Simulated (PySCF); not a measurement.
**C13H9ClOSe: density, localisation and related maps**

```xyz
25

O    -0.0837    0.9509    0.9117
C     0.5785    0.1749    0.2824
Se   -0.3419   -1.0975   -0.8897
C    -2.1285   -0.5271   -0.4908
C    -2.4941    0.7934   -0.6972
C    -3.7734    1.2058   -0.3763
C    -4.6788    0.2867    0.1313
Cl   -6.2775    0.8031    0.5344
C    -4.3234   -1.0405    0.3172
C    -3.0395   -1.4464    0.0056
C     2.0424    0.0779    0.2965
C     2.7446   -0.8338   -0.4869
C     4.1246   -0.8653   -0.4442
C     4.8135    0.0119    0.3801
C     4.1204    0.9167    1.1691
C     2.7405    0.9536    1.1304
H    -1.7833    1.5012   -1.0970
H    -4.0684    2.2332   -0.5214
H    -5.0411   -1.7448    0.7077
H    -2.7434   -2.4755    0.1521
H     2.2026   -1.5180   -1.1303
H     4.6661   -1.5723   -1.0540
H     5.8926   -0.0114    0.4077
H     4.6582    1.5953    1.8138
H     2.1822    1.6520    1.7357
```

Geometry: GFN2-xTB.

Level of theory: PySCF, PBE0/pcSseg-1 Se:us-x2c-TZVPall-2c, SCF density, gas phase, X2C.

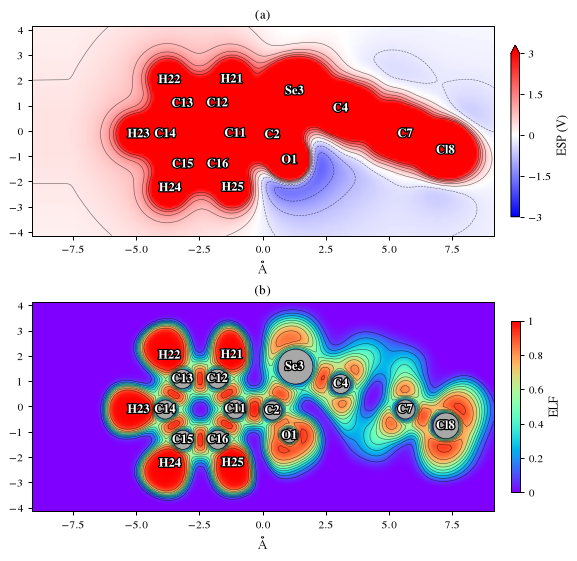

Figure 1. (a) molecular electrostatic potential; (b) ELF on the plane of atoms C2, Se3 and C4. Grey discs cover the atomic cores in the ELF map.

Interpret the plot.

Answer.
- The plane passes through O, C, Se, Cl and H nuclei.
- C–O (1.20 Å): the ELF peaks at about 0.85 between the atoms: a short, multiple covalent bond.
- C–C (1.38 Å): the ELF peaks at about 0.95 between the atoms: a covalent bond.
- C–Cl (1.73 Å): the ELF peaks at about 0.90 between the atoms (a covalent bond).
- C–Se (1.92 Å): the ELF peaks at about 0.90 between the atoms; localised, covalent bonding.
- C–H (1.08 Å): the ELF climbs to about 1 towards the hydrogen, as it does in any bond to H; a covalent bond by its length.
- The ELF also peaks beside O1, Cl8 and Se3, away from the bonds: lone-pair regions.
- Outside the dense part of the molecule the potential is most negative (−1.8 V) near O1.

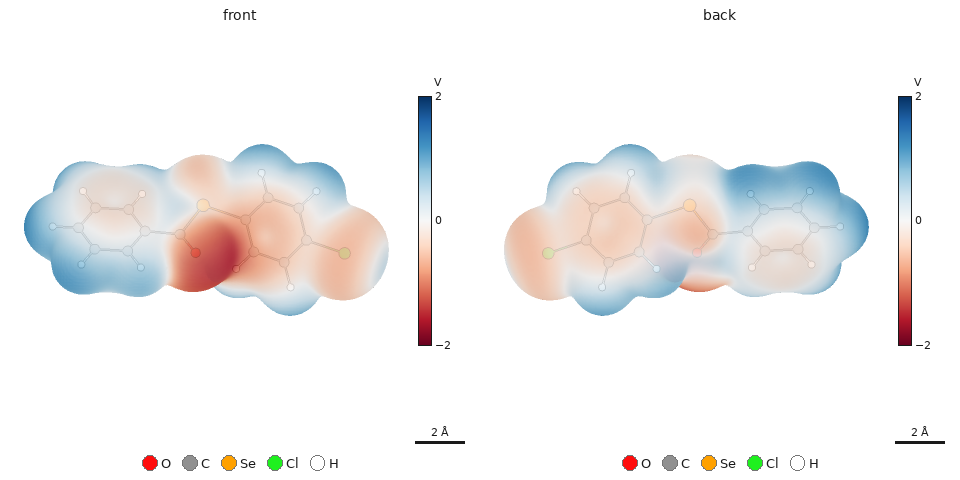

Figure 2. The molecular electrostatic potential painted on the density surface at 0.002 e/bohr³, seen from the front and from behind; red is negative and blue positive.

Which sites attract a positive test charge, and which a negative one?

Answer. A positive charge is drawn to the negative regions and a negative charge to the positive ones. The most negative region (about −1.5 V) lies over O1, the most positive (about +1.2 V) over H21, H22, H23 and H24. Cl8 shows a σ-hole: about +0.4 V at the tip opposite its bond, against about −0.5 V on its flanks. O1 is the likeliest acceptor of a hydrogen bond.

The PySCF run behind this (25 atoms in its input) took 22 min of wall time on 2 threads of Arm Neoverse V1, with a peak memory of 3.5 GiB. The host was shared, so the time is rough.
